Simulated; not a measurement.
## Molecular dynamics of SiH₃Cl (part 1 of 5)

System: SiH₃Cl.
Method: RKS r2SCAN-D4/def2-TZVP.

It belongs to a series of runs on one base structure; here: dynamics from the highest image of the converged band. Figures and captions count atoms from 1; the log counts them from 0 in places.

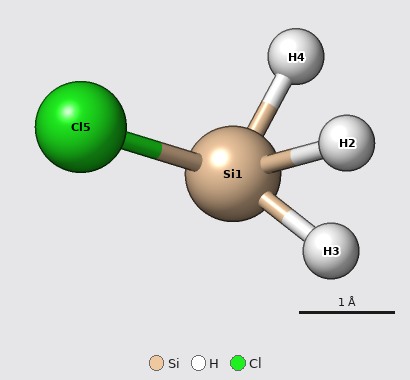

The structure as given in the input (ball-and-stick view, seen at a tilt; atoms are numbered from 1 in the order of the input).

## The input
```yaml
crystal:
  periodic: [false, false, false]
  atoms:
    - { symbol: Si, position_ang: [0.272657, 0.01541, -0.484527] }
    - { symbol: H, position_ang: [0.542055, 0.10165, 1.156696] }
    - { symbol: H, position_ang: [1.477178, -0.091835, 0.427073] }
    - { symbol: H, position_ang: [-0.553672, 1.155032, -0.013038] }
    - { symbol: Cl, position_ang: [-0.847021, -1.726959, -0.455405] }
basis:
  gaussian: { orbitals: def2-TZVP }
hamiltonian:
  xc: r2scan
  dispersion: d4
md:
  timestep: 0.5
  n_steps: 200
  ensemble: nve
  temperature: 100.0
  initial_velocities: maxwell_boltzmann
  seed: 11292
```

Hardware: 2 threads of Intel Xeon (Granite Rapids), 32 GiB of memory available, shared host.

Launched with:
```bash
dft run input.yaml --threads 2 --pin off --max-ram 3072MiB --backend cpu --events-out ev --progress --plain --runs-dir out
```

## What the program printed
```
Engine: dft, x86_64-unknown-linux-gnu
Functional definition: r2SCAN
  parameter k0 = 0.174
  parameter k1 = 0.065
  parameter a1 = 4.9479
  exchange = r2scan_x(k0 = k0, k1 = k1, a1 = a1)
  correlation = r2scan_c
640 factors; their error is unknown
mean field evaluation 1: about -20445.6983 eV, gradient 1.6e1 eV
mean field evaluation 2: about -20445.2420 eV, gradient 1.8e1 eV
mean field evaluation 4: about -20446.5950 eV, gradient 1.2e0 eV
mean field evaluation 8: about -20446.5978 eV, gradient 4.0e-2 eV
mean field evaluation 16: about -20446.5896 eV, gradient 2.6e-5 eV
mean field -20446.58963854 eV, -751.3983100202 hartree, gradient 2.6e-5 eV, S^2 0.000000; 0 other end points of the search recorded, 0 dependent functions left out
the calculation of the forces begins
reference -20446.58964794 eV, -751.3983103654 hartree; 17, 17 occupied and 75, 75 virtual orbitals, 640 factors
md step     0: t =     0.00 fs  T =   100.0 K  F+E_penalty+E_count = -20446.60657137 eV  E_kin = 0.038778 eV  conserved = -20446.56779337 eV  (28 SCF iters)
these checks for a lower state are left out or cut short: starts, cluster_reference, orbital_swaps, neighbouring_geometries, increment
640 factors; their error is unknown
mean field -20446.58909093 eV, -751.3982898957 hartree, gradient 2.1e-5 eV, S^2 0.000000; 0 other end points of the search recorded, 0 dependent functions left out
the calculation of the forces begins
reference -20446.58910031 eV, -751.3982902407 hartree; 17, 17 occupied and 75, 75 virtual orbitals, 640 factors
md step     1: t =     0.50 fs  T =    98.6 K  F+E_penalty+E_count = -20446.60600473 eV  E_kin = 0.038216 eV  conserved = -20446.56778844 eV  (31 SCF iters)
[... from here on the SCF iterations and repeated set-up lines of each step are left out, up to the last step ...]
md step     2: t =     1.00 fs  T =    94.2 K  F+E_penalty+E_count = -20446.60430359 eV  E_kin = 0.036533 eV  conserved = -20446.56777072 eV  (32 SCF iters)
md step     3: t =     1.50 fs  T =    87.7 K  F+E_penalty+E_count = -20446.60175492 eV  E_kin = 0.034012 eV  conserved = -20446.56774276 eV  (32 SCF iters)
md step     4: t =     2.00 fs  T =    80.2 K  F+E_penalty+E_count = -20446.59880741 eV  E_kin = 0.031099 eV  conserved = -20446.56770876 eV  (32 SCF iters)
md step     5: t =     2.50 fs  T =    73.1 K  F+E_penalty+E_count = -20446.59600463 eV  E_kin = 0.028331 eV  conserved = -20446.56767396 eV  (31 SCF iters)
md step     6: t =     3.00 fs  T =    67.7 K  F+E_penalty+E_count = -20446.59390239 eV  E_kin = 0.026259 eV  conserved = -20446.56764363 eV  (32 SCF iters)
md step     7: t =     3.50 fs  T =    65.4 K  F+E_penalty+E_count = -20446.59298515 eV  E_kin = 0.025363 eV  conserved = -20446.56762218 eV  (31 SCF iters)
md step     8: t =     4.00 fs  T =    67.0 K  F+E_penalty+E_count = -20446.59359665 eV  E_kin = 0.025984 eV  conserved = -20446.56761222 eV  (31 SCF iters)
md step     9: t =     4.50 fs  T =    72.9 K  F+E_penalty+E_count = -20446.59589890 eV  E_kin = 0.028285 eV  conserved = -20446.56761402 eV  (32 SCF iters)
md step    10: t =     5.00 fs  T =    83.1 K  F+E_penalty+E_count = -20446.59986758 eV  E_kin = 0.032242 eV  conserved = -20446.56762549 eV  (31 SCF iters)
md step    11: t =     5.50 fs  T =    97.2 K  F+E_penalty+E_count = -20446.60532450 eV  E_kin = 0.037682 eV  conserved = -20446.56764264 eV  (32 SCF iters)
md step    12: t =     6.00 fs  T =   114.3 K  F+E_penalty+E_count = -20446.61200015 eV  E_kin = 0.044340 eV  conserved = -20446.56766040 eV  (31 SCF iters)
md step    13: t =     6.50 fs  T =   133.9 K  F+E_penalty+E_count = -20446.61961366 eV  E_kin = 0.051940 eV  conserved = -20446.56767354 eV  (32 SCF iters)
md step    14: t =     7.00 fs  T =   155.4 K  F+E_penalty+E_count = -20446.62795519 eV  E_kin = 0.060278 eV  conserved = -20446.56767768 eV  (31 SCF iters)
md step    15: t =     7.50 fs  T =   178.7 K  F+E_penalty+E_count = -20446.63695589 eV  E_kin = 0.069286 eV  conserved = -20446.56767013 eV  (31 SCF iters)
md step    16: t =     8.00 fs  T =   203.9 K  F+E_penalty+E_count = -20446.64673244 eV  E_kin = 0.079082 eV  conserved = -20446.56765030 eV  (31 SCF iters)
md step    17: t =     8.50 fs  T =   232.0 K  F+E_penalty+E_count = -20446.65759699 eV  E_kin = 0.089977 eV  conserved = -20446.56762039 eV  (29 SCF iters)
md step    18: t =     9.00 fs  T =   264.2 K  F+E_penalty+E_count = -20446.67002607 eV  E_kin = 0.102440 eV  conserved = -20446.56758561 eV  (31 SCF iters)
md step    19: t =     9.50 fs  T =   301.8 K  F+E_penalty+E_count = -20446.68458424 eV  E_kin = 0.117030 eV  conserved = -20446.56755420 eV  (31 SCF iters)
md step    20: t =    10.00 fs  T =   346.2 K  F+E_penalty+E_count = -20446.70180217 eV  E_kin = 0.134265 eV  conserved = -20446.56753740 eV  (31 SCF iters)
md step    21: t =    10.50 fs  T =   398.3 K  F+E_penalty+E_count = -20446.72201238 eV  E_kin = 0.154464 eV  conserved = -20446.56754876 eV  (31 SCF iters)
md step    22: t =    11.00 fs  T =   457.9 K  F+E_penalty+E_count = -20446.74515426 eV  E_kin = 0.177551 eV  conserved = -20446.56760296 eV  (31 SCF iters)
md step    23: t =    11.50 fs  T =   523.1 K  F+E_penalty+E_count = -20446.77057315 eV  E_kin = 0.202861 eV  conserved = -20446.56771208 eV  (30 SCF iters)
md step    24: t =    12.00 fs  T =   590.5 K  F+E_penalty+E_count = -20446.79687479 eV  E_kin = 0.228998 eV  conserved = -20446.56787635 eV  (31 SCF iters)
md step    25: t =    12.50 fs  T =   654.8 K  F+E_penalty+E_count = -20446.82197004 eV  E_kin = 0.253900 eV  conserved = -20446.56806987 eV  (31 SCF iters)
md step    26: t =    13.00 fs  T =   709.9 K  F+E_penalty+E_count = -20446.84350690 eV  E_kin = 0.275277 eV  conserved = -20446.56822965 eV  (29 SCF iters)
md step    27: t =    13.50 fs  T =   751.9 K  F+E_penalty+E_count = -20446.85982377 eV  E_kin = 0.291560 eV  conserved = -20446.56826415 eV  (31 SCF iters)
md step    28: t =    14.00 fs  T =   781.7 K  F+E_penalty+E_count = -20446.87124077 eV  E_kin = 0.303135 eV  conserved = -20446.56810550 eV  (31 SCF iters)
md step    29: t =    14.50 fs  T =   807.4 K  F+E_penalty+E_count = -20446.88087906 eV  E_kin = 0.313079 eV  conserved = -20446.56779981 eV  (31 SCF iters)
md step    30: t =    15.00 fs  T =   841.2 K  F+E_penalty+E_count = -20446.89375411 eV  E_kin = 0.326208 eV  conserved = -20446.56754651 eV  (30 SCF iters)
md step    31: t =    15.50 fs  T =   892.7 K  F+E_penalty+E_count = -20446.91374872 eV  E_kin = 0.346176 eV  conserved = -20446.56757291 eV  (31 SCF iters)
md step    32: t =    16.00 fs  T =   960.5 K  F+E_penalty+E_count = -20446.94036281 eV  E_kin = 0.372448 eV  conserved = -20446.56791484 eV  (31 SCF iters)
md step    33: t =    16.50 fs  T =  1031.3 K  F+E_penalty+E_count = -20446.96828209 eV  E_kin = 0.399917 eV  conserved = -20446.56836522 eV  (31 SCF iters, 3 dispersion substeps)
md step    34: t =    17.00 fs  T =  1087.7 K  F+E_penalty+E_count = -20446.99045581 eV  E_kin = 0.421797 eV  conserved = -20446.56865910 eV  (30 SCF iters, 3 dispersion substeps)
md step    35: t =    17.50 fs  T =  1117.6 K  F+E_penalty+E_count = -20447.00204397 eV  E_kin = 0.433370 eV  conserved = -20446.56867412 eV  (31 SCF iters, 3 dispersion substeps)
md step    36: t =    18.00 fs  T =  1119.1 K  F+E_penalty+E_count = -20447.00243338 eV  E_kin = 0.433979 eV  conserved = -20446.56845424 eV  (27 SCF iters, 3 dispersion substeps)
md step    37: t =    18.50 fs  T =  1100.2 K  F+E_penalty+E_count = -20446.99476597 eV  E_kin = 0.426643 eV  conserved = -20446.56812284 eV  (30 SCF iters, 3 dispersion substeps)
md step    38: t =    19.00 fs  T =  1073.4 K  F+E_penalty+E_count = -20446.98405012 eV  E_kin = 0.416252 eV  conserved = -20446.56779766 eV  (30 SCF iters, 3 dispersion substeps)
md step    39: t =    19.50 fs  T =  1051.3 K  F+E_penalty+E_count = -20446.97524021 eV  E_kin = 0.407683 eV  conserved = -20446.56755685 eV  (30 SCF iters, 3 dispersion substeps)
md step    40: t =    20.00 fs  T =  1043.2 K  F+E_penalty+E_count = -20446.97199567 eV  E_kin = 0.404545 eV  conserved = -20446.56745059 eV  (30 SCF iters, 3 dispersion substeps)
md step    41: t =    20.50 fs  T =  1053.2 K  F+E_penalty+E_count = -20446.97591732 eV  E_kin = 0.408402 eV  conserved = -20446.56751551 eV  (31 SCF iters, 3 dispersion substeps)
md step    42: t =    21.00 fs  T =  1078.5 K  F+E_penalty+E_count = -20446.98599885 eV  E_kin = 0.418226 eV  conserved = -20446.56777254 eV  (31 SCF iters, 3 dispersion substeps)
md step    43: t =    21.50 fs  T =  1109.2 K  F+E_penalty+E_count = -20446.99832164 eV  E_kin = 0.430126 eV  conserved = -20446.56819572 eV  (30 SCF iters, 3 dispersion substeps)
md step    44: t =    22.00 fs  T =  1129.2 K  F+E_penalty+E_count = -20447.00654707 eV  E_kin = 0.437899 eV  conserved = -20446.56864853 eV  (29 SCF iters, 3 dispersion substeps)
md step    45: t =    22.50 fs  T =  1122.7 K  F+E_penalty+E_count = -20447.00424113 eV  E_kin = 0.435380 eV  conserved = -20446.56886158 eV  (30 SCF iters, 3 dispersion substeps)
md step    46: t =    23.00 fs  T =  1084.4 K  F+E_penalty+E_count = -20446.98905303 eV  E_kin = 0.420496 eV  conserved = -20446.56855710 eV  (30 SCF iters, 3 dispersion substeps)
md step    47: t =    23.50 fs  T =  1028.3 K  F+E_penalty+E_count = -20446.96652756 eV  E_kin = 0.398753 eV  conserved = -20446.56777415 eV  (30 SCF iters, 3 dispersion substeps)
md step    48: t =    24.00 fs  T =   984.6 K  F+E_penalty+E_count = -20446.94888661 eV  E_kin = 0.381795 eV  conserved = -20446.56709158 eV  (30 SCF iters, 3 dispersion substeps)
md step    49: t =    24.50 fs  T =   977.6 K  F+E_penalty+E_count = -20446.94628337 eV  E_kin = 0.379106 eV  conserved = -20446.56717738 eV  (31 SCF iters, 3 dispersion substeps)
md step    50: t =    25.00 fs  T =  1004.1 K  F+E_penalty+E_count = -20446.95735640 eV  E_kin = 0.389376 eV  conserved = -20446.56798028 eV  (31 SCF iters, 3 dispersion substeps)
md step    51: t =    25.50 fs  T =  1034.7 K  F+E_penalty+E_count = -20446.97002721 eV  E_kin = 0.401250 eV  conserved = -20446.56877710 eV  (31 SCF iters, 3 dispersion substeps)
md step    52: t =    26.00 fs  T =  1038.9 K  F+E_penalty+E_count = -20446.97188192 eV  E_kin = 0.402878 eV  conserved = -20446.56900425 eV  (31 SCF iters, 3 dispersion substeps)
md step    53: t =    26.50 fs  T =  1006.0 K  F+E_penalty+E_count = -20446.95876877 eV  E_kin = 0.390108 eV  conserved = -20446.56866081 eV  (31 SCF iters, 3 dispersion substeps)
md step    54: t =    27.00 fs  T =   947.2 K  F+E_penalty+E_count = -20446.93537793 eV  E_kin = 0.367318 eV  conserved = -20446.56806010 eV  (28 SCF iters, 3 dispersion substeps)
md step    55: t =    27.50 fs  T =   885.1 K  F+E_penalty+E_count = -20446.91074616 eV  E_kin = 0.343240 eV  conserved = -20446.56750657 eV  (31 SCF iters, 3 dispersion substeps)
md step    56: t =    28.00 fs  T =   841.3 K  F+E_penalty+E_count = -20446.89343620 eV  E_kin = 0.326254 eV  conserved = -20446.56718204 eV  (30 SCF iters, 3 dispersion substeps)
md step    57: t =    28.50 fs  T =   828.7 K  F+E_penalty+E_count = -20446.88851161 eV  E_kin = 0.321343 eV  conserved = -20446.56716855 eV  (31 SCF iters, 3 dispersion substeps)
md step    58: t =    29.00 fs  T =   847.6 K  F+E_penalty+E_count = -20446.89618307 eV  E_kin = 0.328696 eV  conserved = -20446.56748717 eV  (31 SCF iters, 3 dispersion substeps)
md step    59: t =    29.50 fs  T =   885.6 K  F+E_penalty+E_count = -20446.91149076 eV  E_kin = 0.343413 eV  conserved = -20446.56807809 eV  (31 SCF iters, 3 dispersion substeps)
md step    60: t =    30.00 fs  T =   919.7 K  F+E_penalty+E_count = -20446.92538589 eV  E_kin = 0.356660 eV  conserved = -20446.56872614 eV  (31 SCF iters, 3 dispersion substeps)
md step    61: t =    30.50 fs  T =   926.6 K  F+E_penalty+E_count = -20446.92834641 eV  E_kin = 0.359312 eV  conserved = -20446.56903424 eV  (31 SCF iters, 3 dispersion substeps)
md step    62: t =    31.00 fs  T =   897.2 K  F+E_penalty+E_count = -20446.91652842 eV  E_kin = 0.347909 eV  conserved = -20446.56861972 eV  (31 SCF iters, 3 dispersion substeps)
md step    63: t =    31.50 fs  T =   849.6 K  F+E_penalty+E_count = -20446.89704012 eV  E_kin = 0.329439 eV  conserved = -20446.56760115 eV  (31 SCF iters, 3 dispersion substeps)
md step    64: t =    32.00 fs  T =   821.4 K  F+E_penalty+E_count = -20446.88537440 eV  E_kin = 0.318523 eV  conserved = -20446.56685118 eV  (31 SCF iters, 3 dispersion substeps)
md step    65: t =    32.50 fs  T =   839.0 K  F+E_penalty+E_count = -20446.89251491 eV  E_kin = 0.325339 eV  conserved = -20446.56717635 eV  (32 SCF iters)
md step    66: t =    33.00 fs  T =   890.8 K  F+E_penalty+E_count = -20446.91367242 eV  E_kin = 0.345421 eV  conserved = -20446.56825166 eV  (31 SCF iters)
md step    67: t =    33.50 fs  T =   938.1 K  F+E_penalty+E_count = -20446.93281890 eV  E_kin = 0.363757 eV  conserved = -20446.56906168 eV  (31 SCF iters)
md step    68: t =    34.00 fs  T =   949.4 K  F+E_penalty+E_count = -20446.93722990 eV  E_kin = 0.368146 eV  conserved = -20446.56908375 eV  (31 SCF iters)
md step    69: t =    34.50 fs  T =   921.2 K  F+E_penalty+E_count = -20446.92575878 eV  E_kin = 0.357239 eV  conserved = -20446.56852006 eV  (30 SCF iters)
md step    70: t =    35.00 fs  T =   873.4 K  F+E_penalty+E_count = -20446.90651353 eV  E_kin = 0.338699 eV  conserved = -20446.56781501 eV  (31 SCF iters)
md step    71: t =    35.50 fs  T =   832.9 K  F+E_penalty+E_count = -20446.89026335 eV  E_kin = 0.322964 eV  conserved = -20446.56729955 eV  (31 SCF iters)
md step    72: t =    36.00 fs  T =   820.0 K  F+E_penalty+E_count = -20446.88511536 eV  E_kin = 0.317992 eV  conserved = -20446.56712330 eV  (32 SCF iters)
md step    73: t =    36.50 fs  T =   842.1 K  F+E_penalty+E_count = -20446.89387635 eV  E_kin = 0.326553 eV  conserved = -20446.56732339 eV  (29 SCF iters)
md step    74: t =    37.00 fs  T =   890.9 K  F+E_penalty+E_count = -20446.91334170 eV  E_kin = 0.345477 eV  conserved = -20446.56786512 eV  (31 SCF iters)
md step    75: t =    37.50 fs  T =   945.0 K  F+E_penalty+E_count = -20446.93501719 eV  E_kin = 0.366436 eV  conserved = -20446.56858101 eV  (31 SCF iters)
md step    76: t =    38.00 fs  T =   977.2 K  F+E_penalty+E_count = -20446.94804824 eV  E_kin = 0.378945 eV  conserved = -20446.56910338 eV  (30 SCF iters)
md step    77: t =    38.50 fs  T =   969.9 K  F+E_penalty+E_count = -20446.94507077 eV  E_kin = 0.376104 eV  conserved = -20446.56896642 eV  (31 SCF iters)
md step    78: t =    39.00 fs  T =   930.8 K  F+E_penalty+E_count = -20446.92899671 eV  E_kin = 0.360960 eV  conserved = -20446.56803683 eV  (30 SCF iters)
md step    79: t =    39.50 fs  T =   895.3 K  F+E_penalty+E_count = -20446.91418176 eV  E_kin = 0.347181 eV  conserved = -20446.56700052 eV  (32 SCF iters)
md step    80: t =    40.00 fs  T =   899.9 K  F+E_penalty+E_count = -20446.91588643 eV  E_kin = 0.348972 eV  conserved = -20446.56691456 eV  (31 SCF iters)
md step    81: t =    40.50 fs  T =   947.5 K  F+E_penalty+E_count = -20446.93532664 eV  E_kin = 0.367434 eV  conserved = -20446.56789225 eV  (31 SCF iters)
md step    82: t =    41.00 fs  T =  1003.6 K  F+E_penalty+E_count = -20446.95812007 eV  E_kin = 0.389180 eV  conserved = -20446.56893990 eV  (31 SCF iters)
md step    83: t =    41.50 fs  T =  1029.0 K  F+E_penalty+E_count = -20446.96825575 eV  E_kin = 0.399021 eV  conserved = -20446.56923470 eV  (30 SCF iters)
md step    84: t =    42.00 fs  T =  1010.1 K  F+E_penalty+E_count = -20446.96047263 eV  E_kin = 0.391681 eV  conserved = -20446.56879158 eV  (30 SCF iters)
md step    85: t =    42.50 fs  T =   961.4 K  F+E_penalty+E_count = -20446.94087415 eV  E_kin = 0.372812 eV  conserved = -20446.56806201 eV  (31 SCF iters)
md step    86: t =    43.00 fs  T =   910.4 K  F+E_penalty+E_count = -20446.92047632 eV  E_kin = 0.353026 eV  conserved = -20446.56745048 eV  (32 SCF iters)
md step    87: t =    43.50 fs  T =   881.1 K  F+E_penalty+E_count = -20446.90883579 eV  E_kin = 0.341669 eV  conserved = -20446.56716680 eV  (32 SCF iters)
md step    88: t =    44.00 fs  T =   885.0 K  F+E_penalty+E_count = -20446.91046339 eV  E_kin = 0.343189 eV  conserved = -20446.56727488 eV  (32 SCF iters)
md step    89: t =    44.50 fs  T =   917.7 K  F+E_penalty+E_count = -20446.92361747 eV  E_kin = 0.355862 eV  conserved = -20446.56775525 eV  (31 SCF iters)
md step    90: t =    45.00 fs  T =   959.9 K  F+E_penalty+E_count = -20446.94071820 eV  E_kin = 0.372249 eV  conserved = -20446.56846904 eV  (31 SCF iters)
md step    91: t =    45.50 fs  T =   984.5 K  F+E_penalty+E_count = -20446.95083816 eV  E_kin = 0.381759 eV  conserved = -20446.56907941 eV  (31 SCF iters)
md step    92: t =    46.00 fs  T =   969.8 K  F+E_penalty+E_count = -20446.94518292 eV  E_kin = 0.376085 eV  conserved = -20446.56909787 eV  (28 SCF iters)
md step    93: t =    46.50 fs  T =   918.3 K  F+E_penalty+E_count = -20446.92435563 eV  E_kin = 0.356089 eV  conserved = -20446.56826629 eV  (30 SCF iters)
md step    94: t =    47.00 fs  T =   862.1 K  F+E_penalty+E_count = -20446.90144147 eV  E_kin = 0.334321 eV  conserved = -20446.56712017 eV  (31 SCF iters)
md step    95: t =    47.50 fs  T =   842.4 K  F+E_penalty+E_count = -20446.89346284 eV  E_kin = 0.326680 eV  conserved = -20446.56678247 eV  (32 SCF iters)
md step    96: t =    48.00 fs  T =   870.8 K  F+E_penalty+E_count = -20446.90532450 eV  E_kin = 0.337691 eV  conserved = -20446.56763375 eV  (32 SCF iters)
md step    97: t =    48.50 fs  T =   917.5 K  F+E_penalty+E_count = -20446.92455157 eV  E_kin = 0.355777 eV  conserved = -20446.56877446 eV  (30 SCF iters)
md step    98: t =    49.00 fs  T =   940.3 K  F+E_penalty+E_count = -20446.93385662 eV  E_kin = 0.364628 eV  conserved = -20446.56922865 eV  (31 SCF iters)
md step    99: t =    49.50 fs  T =   919.8 K  F+E_penalty+E_count = -20446.92556329 eV  E_kin = 0.356691 eV  conserved = -20446.56887188 eV  (31 SCF iters)
md step   100: t =    50.00 fs  T =   867.0 K  F+E_penalty+E_count = -20446.90432630 eV  E_kin = 0.336187 eV  conserved = -20446.56813946 eV  (30 SCF iters)
md step   101: t =    50.50 fs  T =   808.7 K  F+E_penalty+E_count = -20446.88108427 eV  E_kin = 0.313607 eV  conserved = -20446.56747692 eV  (32 SCF iters)
md step   102: t =    51.00 fs  T =   771.1 K  F+E_penalty+E_count = -20446.86613391 eV  E_kin = 0.299002 eV  conserved = -20446.56713220 eV  (32 SCF iters)
md step   103: t =    51.50 fs  T =   767.8 K  F+E_penalty+E_count = -20446.86494406 eV  E_kin = 0.297755 eV  conserved = -20446.56718884 eV  (33 SCF iters)
md step   104: t =    52.00 fs  T =   796.8 K  F+E_penalty+E_count = -20446.87660307 eV  E_kin = 0.308966 eV  conserved = -20446.56763663 eV  (31 SCF iters)
md step   105: t =    52.50 fs  T =   839.9 K  F+E_penalty+E_count = -20446.89404714 eV  E_kin = 0.325698 eV  conserved = -20446.56834908 eV  (31 SCF iters)
md step   106: t =    53.00 fs  T =   869.9 K  F+E_penalty+E_count = -20446.90633651 eV  E_kin = 0.337328 eV  conserved = -20446.56900874 eV  (31 SCF iters)
md step   107: t =    53.50 fs  T =   863.3 K  F+E_penalty+E_count = -20446.90388507 eV  E_kin = 0.334760 eV  conserved = -20446.56912468 eV  (31 SCF iters)
md step   108: t =    54.00 fs  T =   818.7 K  F+E_penalty+E_count = -20446.88585685 eV  E_kin = 0.317484 eV  conserved = -20446.56837289 eV  (30 SCF iters)
md step   109: t =    54.50 fs  T =   766.1 K  F+E_penalty+E_count = -20446.86428342 eV  E_kin = 0.297096 eV  conserved = -20446.56718708 eV  (32 SCF iters)
md step   110: t =    55.00 fs  T =   748.4 K  F+E_penalty+E_count = -20446.85689761 eV  E_kin = 0.290198 eV  conserved = -20446.56669996 eV  (28 SCF iters)
```

Run time: the r2SCAN-D4/def2-TZVP dynamics run behind this (5 atoms in its input) needed 2.2 min (wall time) on 2 threads of Intel Xeon 6975P-C (Granite Rapids). The machine was shared with other jobs. The program was a development build.
